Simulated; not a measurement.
# Single-point calculation, with input and output: CaS

CaS (Fm-3m, 2 atoms in the cell), computed with DFT, HSE06, plane waves, PAW, no spin polarisation (unnamed code).

The structure was built on a prototype by a generator. The geometry comes from this level: r2SCAN.

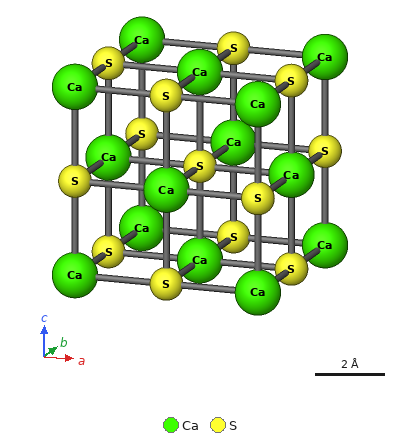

*The input geometry (ball-and-stick view of the cell 4 times as large as that of the calculation, set on its symmetry axes, seen slightly off an axis).*

Near neighbours in the crystal (not all of them lie inside the picture): Ca has 6 S at 2.85 Å; S has 6 Ca at 2.85 Å.

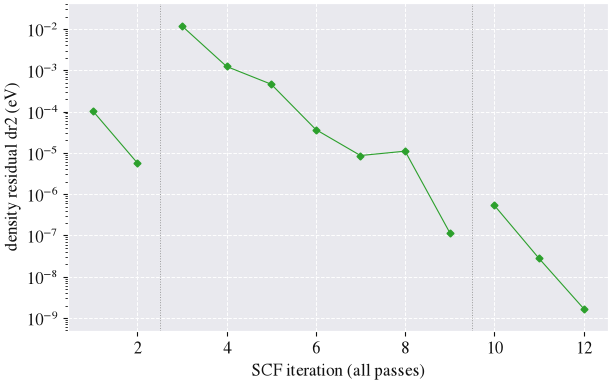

*Convergence of the self-consistent field: density residual dr2 against the SCF iteration. The run starts with a semilocal functional; after that each stretch between dotted lines is one SCF of the hybrid functional between two exact rebuilds of the exchange operator by the outer loop. Early passes are stopped at a loose threshold.*

The passes take 2, 7 and 3 iterations.

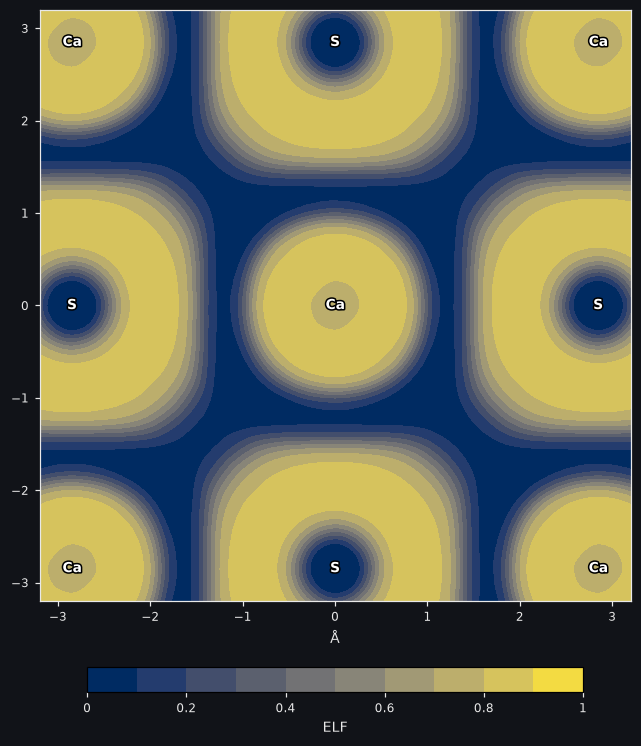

*ELF on the (001) plane of the conventional cell.*

The section cuts through Ca and S sites. The strong features right at Ca lie inside the PAW spheres (semicore, d or f shells) and say nothing about bonding. Core electrons are frozen (PAW), so the fields are smoothed inside the atomic spheres.

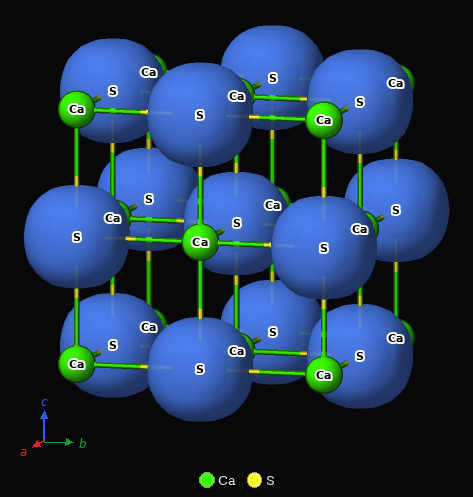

*Isosurface of the electron localisation function at 0.8 (blue), seen slightly off an axis. Only the valence region is drawn (cores and ρ < 0.01 e/Å³ removed). Sticks mark near contacts. The outline is the cell set on symmetry axes.*

Profiles from the grid: Ca–S (2.85 Å): the ELF is about 0.30 at the midpoint (a largely ionic contact).

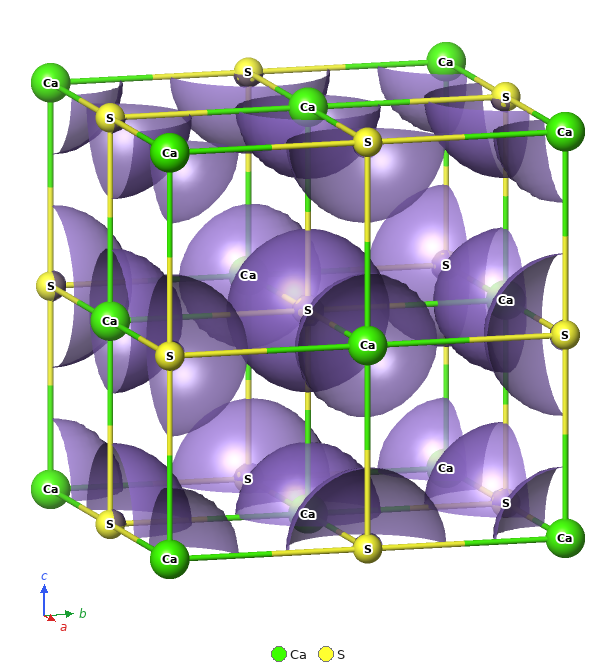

*Isosurface of the valence charge density (pseudo) at 0.4 e/Å³ (purple), seen slightly off an axis. Sticks mark near contacts. The outline is the cell set on symmetry axes.*

At this value the density breaks into separate islands; it holds about 70 % of the electrons treated as valence (semicore included). It is pinched off along the Ca–S (2.85 Å) contacts. On the grid the lowest density along these lines, outside the cores, is 0.17 e/Å³ (Ca–S, 2.85 Å).

The input and output of the run follow.

Input:
```yaml
crystal:
  lattice:
    - [0.0, 2.8479451014, 2.8479451014]
    - [2.8479451014, 0.0, 2.8479451014]
    - [2.8479451014, 2.8479451014, 0.0]
  atoms:
    - { symbol: Ca, position: [0.0, 0.0, 0.0] }
    - { symbol: S, position: [0.5, 0.5, 0.5] }
kpoints:
  mp_grid: { grid: [4, 4, 4] }
  band_path:
    path:
      - [0.0, 0.0, 0.0]
      - [0.5, 0.0, 0.5]
      - [0.625, 0.25, 0.625]
      - [0.375, 0.375, 0.75]
      - [0.5, 0.5, 0.5]
      - [0.5, 0.25, 0.75]
      - [0.0, 0.5, 0.5]
    npoints: 1
hamiltonian:
  xc: hse06
scf:
  occupations: { method: fixed }
  n_extra_bands: 4
output:
  forces: true
  stress: true
  eigenvalues: true
  write_density: true
  write_potential: true
  elf: true
  volumetric_format: npy
```

Run as:
```bash
dft run input.yaml --threads 4 --pin off --max-ram 3686MiB --backend cpu --events-out ev --progress --plain --runs-dir out
```

The program's output:
```
Warning: output.stress: scf.convergence.dr2_threshold = 1e-7 eV (the SCF's general default) is looser than the 2e-10 eV advised for a printed stress (1e-10 eV for each atom of the cell: 2). What an SCF threshold leaves in a stress goes as its square root, and in the free energy as the threshold itself, and one threshold admits the most on a small cell: of the crystals measured, under no hybrid functional and no lock of the moments, on runs that ended without the residual-converged pass, on stresses that held no estimate of that error, the worst erred by over 100 MPa in a component at 1e-7 eV an atom and by under 5 at 1e-10. Set scf.convergence.dr2_threshold to 2e-10 eV or tighter. The threshold is an SCF's pass mark: one that does not reach it within its budget of iterations ends unconverged, or closes short of it on a stop that the run arms, and scf.convergence.dr2_threshold's page says what that costs each kind of run
Warning: output.stress: scf.exx.energy_threshold = 1e-6 eV is looser than the 2e-8 eV advised for a stress under a hybrid functional (1e-8 eV for each atom of the cell: 2). Every SCF of the exchange loop can meet its threshold on dr2 while the loop round them stops early: no threshold on dr2 bounds what that leaves in the stress. Set scf.exx.energy_threshold to 2e-8 eV or tighter. The threshold is the loop's pass mark: a loop that does not reach it within its budget of cycles ends unconverged, and scf.exx.energy_threshold's page has the law
scf.n_extra_bands = 4 over 8 filled bands (N_el = 16.0): the run solves 12 bands
Engine: dft, x86_64-unknown-linux-gnu
Pseudopotentials: kind: paw
Pseudopotential: Ca, paw, valence charge 10, recommended cutoff 420 eV (normal), Ca.paw
Pseudopotential: S, paw, valence charge 6, recommended cutoff 420 eV (normal), S.paw
Functional definition: HSE06
  parameter a = 0.25
  parameter omega = 0.11/bohr
  exchange = pbe_x - a*pbe_x_sr(omega) + a*exact_x_sr(omega)
  correlation = pbe_c
davidson cushion auto → on  (no smearing: the cushion is to keep the highest requested band from converging to the state above it; pin scf.eigensolver.cushion to override)
Crystal: 2 atoms, lattice volume = 46.198 Å³
Basis set: ecut = 420 eV, 893 PW (Γ), exchange–correlation on 54×54×54 points (8 copies of the dense FFT grid, shifted against one another)
Bands: 12, of which v1, the nominal top of the filled ones, is band 8 counted from 1 (7 counted from 0)
Symmetry: 48 space group operations
Space group: Fm-3m (ITA 225), of the structure as read, at distance tolerance 3.6e-5 Å
k-points: 8 of 64
Non-local potential: Ca, projectors of the file, l = 0: 3, l = 1: 2, l = 2: 2
Non-local potential: S, projectors of the file, l = 0: 2, l = 1: 2, l = 2: 2
PAW form: soft (Blöchl's): semilocal exchange-correlation on the pseudo side does not see the compensation charge
PAW frozen core: Ca, regenerated for the run's functional, and the local potential with it (the file was generated under x = pbe(κ = 0.804, μ = 0.2195149727645171), c = pbe(β = 0.06672455060314922))
PAW frozen core: S, regenerated for the run's functional, and the local potential with it (the file was generated under x = pbe(κ = 0.804, μ = 0.2195149727645171), c = pbe(β = 0.06672455060314922))
PAW one-centre angular grid: Ca, 110 points (default); XC on 64 Gauss nodes
PAW one-centre angular grid: S, 110 points (default); XC on 64 Gauss nodes
Initial density: superposition of atomic densities (neutral atoms: chi_scale 0, normalization atom), corrected by the library's trained network
Initial wavefunctions: pseudopotential atomic-orbital guess
Functional: x = pbe(κ = 0.804, μ = 0.2195149727645171), c = pbe(β = 0.06672455060314922), warm-up for x = pbe(κ = 0.804, μ = 0.2195149727645171) + 0.25 (exact − pbe) at short range (hse, ω = 0.20786987370883472 Å⁻¹), c = pbe(β = 0.06672455060314922); HSE06 as pw.x's `hse` composes it (authors' and Libxc's form: `xc: wpbeh`)
SCF iter   1: F=—  HF=-2723.248904 eV  |F-HF|=—  |Δ(HF+E_count)|=         —  Δρ=4.92e-4  dr2=1.05e-4  ethr=1.77e-3  ⟨swp⟩=2.1  Hψ=778  notcnv=0
preconditioner: auto → none  [insulator: Δε(μ)=2.346 eV  Ē_g=16.321 eV  n_scr=14 (ndim 8)  ℏωp=20.4 eV  f_vac=0.000]
iter 2 solved again at ethr=3.56e-8 eV; its pass at ethr=6.58e-7 eV (dr2=5.70e-6 eV) is discarded
SCF iter   2: F=-2723.248946 eV  HF=-2723.248919 eV  |F-HF|=2.74e-5  |Δ(HF+E_count)|=   1.46e-5  Δρ=1.41e-4  dr2=5.71e-6  ethr=3.56e-8  ⟨swp⟩=2.4  Hψ=588  notcnv=0  defer=2
SCF 1 stopped early in 2 iterations: F = -2723.248946 eV  dr2 = 5.71e-6
  greatest PAW one-centre occupation: 0.995 electrons in one spin orbital (limit 2), on the Ca atom at site 0 (counted from 0), in its partial waves of l = 0
Initial density: handed on by an earlier stage of this run
Initial wavefunctions: those handed on with the density
Functional: x = pbe(κ = 0.804, μ = 0.2195149727645171) + 0.25 (exact − pbe) at short range (hse, ω = 0.20786987370883472 Å⁻¹), c = pbe(β = 0.06672455060314922); HSE06 as pw.x's `hse` composes it (authors' and Libxc's form: `xc: wpbeh`)
Exchange kernel: α = 0.2500, screened, ω = 0.2079 Å⁻¹, Wigner–Seitz truncation, v(0) = 1027.8475 eV·Å³, q-mesh 4×4×4, nearest image of the exchange supercell L = 16.11 Å, pair-density grid 15×15×15, without the augmentation charges, whose exchange is taken in its separable form by FFT convolution over the k-point mesh (sized by the pseudopotential files, 24×24×24 at the most), smooth part of the exact exchange by density-matrix convolution
Frozen-core exchange: fock
SCF iter   1: F=—  HF=-2724.794296 eV  |F-HF|=—  |Δ(HF+E_count)|=         —  Δρ=3.86e-3  dr2=1.19e-2  ethr=3.57e-7  ⟨swp⟩=9.5  Hψ=628  notcnv=0
preconditioner: auto → none  [insulator: Δε(μ)=3.479 eV  Ē_g=11.195 eV  n_scr=14 (ndim 8)  ℏωp=15.5 eV  f_vac=0.000]
SCF iter   2: F=—  HF=-2724.789369 eV  |F-HF|=—  |Δ(HF+E_count)|=   4.93e-3  Δρ=1.65e-3  dr2=1.24e-3  ethr=3.57e-7  ⟨swp⟩=6.9  Hψ=464  notcnv=0  defer=7
SCF iter   3: F=—  HF=-2724.794051 eV  |F-HF|=—  |Δ(HF+E_count)|=   4.68e-3  Δρ=9.33e-4  dr2=4.60e-4  ethr=3.57e-7  ⟨swp⟩=5.4  Hψ=396  notcnv=0
SCF iter   4: F=—  HF=-2724.793878 eV  |F-HF|=—  |Δ(HF+E_count)|=   1.74e-4  Δρ=2.97e-4  dr2=3.67e-5  ethr=3.57e-7  ⟨swp⟩=4.9  Hψ=340  notcnv=0  defer=1
SCF iter   5: F=—  HF=-2724.793870 eV  |F-HF|=—  |Δ(HF+E_count)|=   7.68e-6  Δρ=1.97e-5  dr2=8.62e-6  ethr=1.77e-7  ⟨swp⟩=3.1  Hψ=237  notcnv=0
SCF iter   6: F=—  HF=-2724.793993 eV  |F-HF|=—  |Δ(HF+E_count)|=   1.24e-4  Δρ=1.10e-4  dr2=1.10e-5  ethr=4.73e-10  ⟨swp⟩=7.5  Hψ=500  notcnv=0  defer=3
SCF iter   7: F=-2724.793988 eV  HF=-2724.793989 eV  |F-HF|=9.81e-7  |Δ(HF+E_count)|=   4.26e-6  Δρ=1.54e-5  dr2=1.17e-7  ethr=4.73e-10  ⟨swp⟩=5.0  Hψ=419  notcnv=0
SCF 2 stopped early in 7 iterations: F = -2724.793988 eV  dr2 = 1.17e-7
  greatest PAW one-centre occupation: 0.996 electrons in one spin orbital (limit 2), on the Ca atom at site 0 (counted from 0), in its partial waves of l = 0
hybrid outer 1: dexx = +5.884e-3 eV, tail = 8.41e-6 eV
Exchange kernel: α = 0.2500, screened, ω = 0.2079 Å⁻¹, Wigner–Seitz truncation, v(0) = 1027.8475 eV·Å³, q-mesh 4×4×4, nearest image of the exchange supercell L = 16.11 Å, pair-density grid 15×15×15, without the augmentation charges, whose exchange is taken in its separable form by FFT convolution over the k-point mesh (sized by the pseudopotential files, 24×24×24 at the most), smooth part of the exact exchange by density-matrix convolution
Frozen-core exchange: fock
SCF iter   1: F=—  HF=-2724.793977 eV  |F-HF|=—  |Δ(HF+E_count)|=         —  Δρ=3.70e-5  dr2=5.34e-7  ethr=2.63e-7  ⟨swp⟩=3.8  Hψ=268  notcnv=0
preconditioner: auto → none  [insulator: Δε(μ)=3.412 eV  Ē_g=11.072 eV  n_scr=14 (ndim 8)  ℏωp=15.5 eV  f_vac=0.000]
SCF iter   2: F=—  HF=-2724.793977 eV  |F-HF|=—  |Δ(HF+E_count)|=   1.57e-7  Δρ=1.38e-5  dr2=2.78e-8  ethr=2.47e-9  ⟨swp⟩=4.1  Hψ=302  notcnv=0
SCF iter   3: F=-2724.793977 eV  HF=-2724.793977 eV  |F-HF|=1.52e-9  |Δ(HF+E_count)|=   6.99e-8  Δρ=1.31e-6  dr2=1.69e-9  ethr=1.03e-10  ⟨swp⟩=5.0  Hψ=322  notcnv=0  defer=2
SCF 3 converged in 3 iterations: F = -2724.793977 eV  dr2 = 1.69e-9
  Residual-converged pass: ⟨swp⟩=2.8  Hψ=202  notcnv=0  max |occ|·‖R‖ = 2.3e-6 eV (tolerance 2.4e-6 eV)  dr2=1.69e-9  dr2_onsite=1.48e-10  max |Δocc| = 0.0e0
hybrid outer 2: dexx = +1.238e-7 eV, tail = 5.77e-9 eV, Δε = 9.73e-4 eV (about 2.93e-5 eV left of the loop's levels)
the search or the solves at the SCF's close seem to have found levels that the self-consistency loop had missed (the run counts 1). By its estimate they hold under 1e-12 electrons; where the run keeps them, the occupations were computed again with them
NSCF: frozen V_eff on 7 k-points
hybrid SCF converged: 2 outer / 10 inner (+2 warm-up), last move |dexx| = 1.24e-7 eV, tail = 5.77e-9 eV
Stability not checked: this state was not tested for a lower state beside it, because the functional holds exact exchange (a hybrid, or Hartree-Fock), whose exchange loop this test does not read (fock_operator; see scf.lower_state_search)
Free energy (F): -2724.793977 eV
Frozen-core exchange: fock
Harris-Foulkes:  -2724.793977 eV  (|F-HF|=1.52e-9)
Internal energy: -2724.793977 eV  (E = F + TS)
E sigma→0 (E₀):  -2724.793977 eV
Fermi energy:    5.338968 eV
--- Per-component energies (eV) ---
  E_band       = -162.761464
  E_kinetic    = 386.298292
  E_local      = -821.784234  (includes V_loc(G=0)·N_el)
  E_nonlocal   = 91.152680
  E_hartree    = 269.475686
  E_xc         = -189.002763
  E_vxc        = -207.749978  (∫ρ·V_xc dr)
  E_exx        = -40.175855  (= α·E_x^exact, valence–valence)
  E_paw        = -1467.036584  (= ΣΔE_a)
  E_vpaw       = -69.278592  (= ΣTr[D̂ρ^β])
  E_aug_tail   = -0.000004  (compensation charges beyond the density's cutoff)
  E_ewald      = -953.475621
  E_core_change = -0.245574  (= ΣΔE_core)
  E_smearing   = -0.000000  (= −TS)
  E_closure    = -0.000000  (closes the sum)
  Σ components = -2724.793977   (vs F -2724.793977, Δ=0.00e0)
--- Forces (eV/Å), atoms counted from 1 ---
  atom   1  Ca    -0.00000000     0.00000000    -0.00000000
  atom   2  S      0.00000000    -0.00000000     0.00000000
  max |Σ_I F_I| component: 2.17e-30 eV/Å
--- Stress (GPa, compression-positive) ---
        0.161655      -0.000000       0.000000
       -0.000000       0.161655       0.000000
        0.000000       0.000000       0.161655
  P = ⅓ Tr σ = 0.1617 GPa (1.617 kbar)
--- Band table (eV; the first three rows and the last of 8) ---
  k-point 0: bands = ["-36.8661", "-16.3686", "-16.3686", "-16.3686", "-7.1538", "5.3390", "5.3390", "5.3390", "10.5214", "10.8148", "10.8148", "10.8148"]
  k-point 1: bands = ["-36.8601", "-16.4622", "-16.3741", "-16.3741", "-6.7287", "3.3830", "4.6520", "4.6520", "10.7948", "11.7235", "11.7235", "12.8412"]
  k-point 2: bands = ["-36.8541", "-16.5522", "-16.3795", "-16.3795", "-6.2476", "1.9651", "4.1260", "4.1260", "11.5168", "12.9871", "13.2228", "13.2228"]
  k-point 7: bands = ["-36.8501", "-16.4612", "-16.4612", "-16.4314", "-6.3199", "3.3781", "3.3781", "3.6681", "11.4788", "11.4788", "12.6914", "13.4184"]
```

File bands.tsv:
```
# k_distance	band_0	band_1	band_2	band_3	band_4	band_5	band_6	band_7	band_8	band_9	band_10	band_11
# fermi_ev = 5.338968
# lock_threshold_ev = 1e-6
# [0, 0, 0] at k_distance = 0.000000
# [0.5, 0, 0.5] at k_distance = 1.103109
# [0.625, 0.25, 0.625] at k_distance = 1.493116
# [0.375, 0.375, 0.75] at k_distance = 2.168630
# [0.5, 0.5, 0.5] at k_distance = 2.844143
# [0.5, 0.25, 0.75] at k_distance = 3.624158
# [0, 0.5, 0.5] at k_distance = 4.857471
# levels_relative_to = fermi_ev
# free_energy_ev = -2724.793977
# largest_residual_norms_ev = 2.138e-4 2.527e-4 2.532e-4 3.073e-4 5.230e-4 8.517e-4 4.571e-3 4.571e-3 1.807e-3 1.850e-3 1.539e-3 1.542e-3
0.000000	-42.205018	-21.707542	-21.707542	-21.707542	-12.492788	0.000000	0.000000	0.000000	5.182481	5.475862	5.475862	5.475862
1.103109	-42.189079	-21.840705	-21.760172	-21.760172	-11.786604	-2.541181	-0.905727	-0.905727	3.411310	7.116545	7.128560	8.477173
1.493116	-42.189414	-21.817470	-21.802915	-21.745058	-11.674922	-2.256391	-2.029439	-1.107427	4.836651	7.882748	7.898804	8.139445
2.168630	-42.189414	-21.817470	-21.802915	-21.745058	-11.674922	-2.256391	-2.029439	-1.107427	4.836651	7.882748	7.898804	8.139445
2.844143	-42.193045	-21.891189	-21.718475	-21.718475	-11.586556	-3.373863	-1.212991	-1.212991	6.177814	7.648121	7.883877	7.883877
3.624158	-42.189071	-21.800189	-21.800189	-21.770371	-11.658823	-1.960896	-1.960896	-1.670845	6.139836	6.139836	7.352443	8.079468
4.857471	-42.189079	-21.840705	-21.760172	-21.760172	-11.786604	-2.541181	-0.905727	-0.905727	3.411310	7.116545	7.128560	8.477173
```

File rho_z.tsv:
```
# z_ang	rho[e/angstrom^3]
# format = dft-planar-average/11
# lattice	0.000000000	2.847945101	2.847945101
# lattice	2.847945101	0.000000000	2.847945101
# lattice	2.847945101	2.847945101	0.000000000
# sites	2
# site	20	0.000000000	0.000000000	0.000000000
# site	16	2.847945101	2.847945101	2.847945101
0.000000	6.102977e-1
0.149170	5.900517e-1
0.298341	5.326480e-1
0.447511	4.494855e-1
0.596682	3.601319e-1
0.745852	2.861752e-1
0.895023	2.419874e-1
1.044193	2.297301e-1
1.193364	2.411421e-1
1.342534	2.630915e-1
1.491705	2.834294e-1
1.640875	2.953332e-1
1.790046	2.987903e-1
1.939216	2.983641e-1
2.088387	2.983641e-1
2.237557	2.987903e-1
2.386727	2.953332e-1
2.535898	2.834294e-1
2.685068	2.630915e-1
2.834239	2.411421e-1
2.983409	2.297301e-1
3.132580	2.419874e-1
3.281750	2.861752e-1
3.430921	3.601319e-1
3.580091	4.494855e-1
3.729262	5.326480e-1
3.878432	5.900517e-1
```

File v_z.tsv:
```
# z_ang	v_es[eV]	v_tot[eV]
# format = dft-planar-average/11
# xc	hse06
# density_cutoff_ev	1680
# datasets	Ca=:simpson_from_first_knot:soft:fock:shift=0	S=:simpson_from_first_knot:soft:fock:shift=0
# lattice	0.000000000	2.847945101	2.847945101
# lattice	2.847945101	0.000000000	2.847945101
# lattice	2.847945101	2.847945101	0.000000000
# sites	2
# site	20	0.000000000	0.000000000	0.000000000
# site	16	2.847945101	2.847945101	2.847945101
0.000000	-5.355367e-1	-8.453380e0
0.149170	-2.713598e-1	-8.166805e0
0.298341	4.822354e-1	-7.354212e0
0.447511	1.607439e0	-6.145448e0
0.596682	2.916822e0	-4.732948e0
0.745852	4.173383e0	-3.366573e0
0.895023	5.128809e0	-2.324494e0
1.044193	5.538546e0	-1.889801e0
1.193364	5.322221e0	-2.168611e0
1.342534	4.699864e0	-2.925173e0
1.491705	4.056313e0	-3.750138e0
1.640875	3.626093e0	-4.405754e0
1.790046	3.414112e0	-4.839280e0
1.939216	3.335825e0	-5.048578e0
2.088387	3.335825e0	-5.048578e0
2.237557	3.414112e0	-4.839280e0
2.386727	3.626093e0	-4.405754e0
2.535898	4.056313e0	-3.750138e0
2.685068	4.699864e0	-2.925173e0
2.834239	5.322221e0	-2.168611e0
2.983409	5.538546e0	-1.889801e0
3.132580	5.128809e0	-2.324494e0
3.281750	4.173383e0	-3.366573e0
3.430921	2.916822e0	-4.732948e0
3.580091	1.607439e0	-6.145448e0
3.729262	4.822354e-1	-7.354212e0
3.878432	-2.713598e-1	-8.166805e0
```

Summary:

```json
{"quantity": "outcome", "value": "converged"}
{"quantity": "space group (tolerance 0.01 Å)", "value": "Fm-3m (225)"}
{"quantity": "electrons treated", "value": "16"}
{"quantity": "free energy", "value": "−2724.7940 eV"}
{"quantity": "Fermi energy", "value": "5.339 eV"}
{"quantity": "gap on the k-point mesh", "value": "3.41 eV"}
{"quantity": "pressure", "value": "0.16 GPa"}
{"quantity": "largest force (length of the vector)", "value": "under 0.001 eV/Å"}
{"quantity": "hardware", "value": "4 threads of Intel Xeon @ 2.50GHz (Skylake/Cascade Lake), 12 GiB of memory available, shared host"}
{"quantity": "wall time", "value": "14 s (CPU time 47 s)"}
{"quantity": "peak memory", "value": "0.62 GiB"}
```

Remarks:

Warnings of the run: the exchange loop's threshold is looser than advised for the stress; the SCF threshold is looser than advised for the printed stress.
